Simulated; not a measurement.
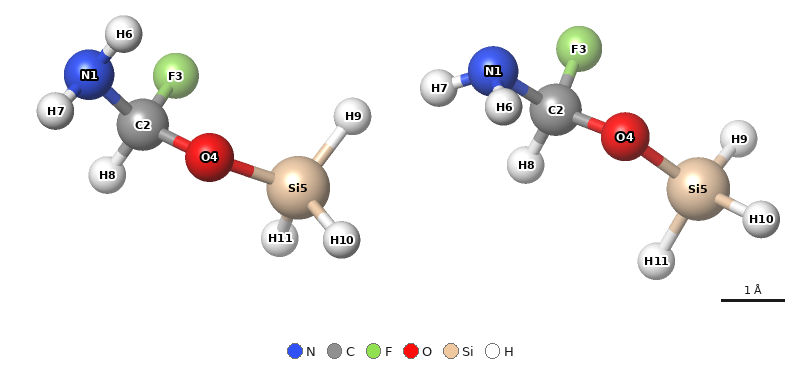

Two geometries of CH6FNOSi, drawn at one scale. One is the start of a relaxation, the other its converged end. Style: ball-and-stick. Shown from a free direction.

These are results of RKS CAM-B3LYP-D4/6-31G* in the program, not measurements. Set-up: no spin polarisation; force threshold 0.015 eV/Å; at most 40 steps.

**Which of the two is the end point?**

The left one is the relaxed one. The run was meant to prepare an end point of a later path (inversion) calculation, from a guessed geometry; whether the relaxed structure still is that end point isn't judged here. The energy falls by 12.3 kcal/mol in 22 accepted moves (26 points after the start). The largest force component goes from 4.5 to 0.0091 eV/Å. The line search rejected the trial steps at points 15, 18, 21, 23 of the run, counted from 0. The forces were under the threshold at step 24 (counted from 0), but the run went on from there. The largest move after the best rigid fit is that of H6, 1.30 Å. Largest moves by element: H 1.30 Å, F 0.47 Å, O 0.42 Å, C 0.32 Å, N 0.17 Å, Si 0.03 Å. Near-neighbour distances that change, for instance: Si5–H9 1.425 → 1.480 Å, N1–H6 1.073 → 1.017 Å, N1–C2 1.463 → 1.412 Å, N1–H7 0.971 → 1.015 Å. Among the angles between lasting bonds that change: C2–N1–H6 99.9° → 109.5°, O4–Si5–H11 105.8° → 110.4°, F3–C2–H8 111.1° → 107.4°. Among other motions, groups turn about N1–C2 by about 75°, C2–O4 by about 30°. The run took 51 s on 2 threads of AMD EPYC 9R14 (Zen 4) (shared host), peak memory 0.24 GiB.
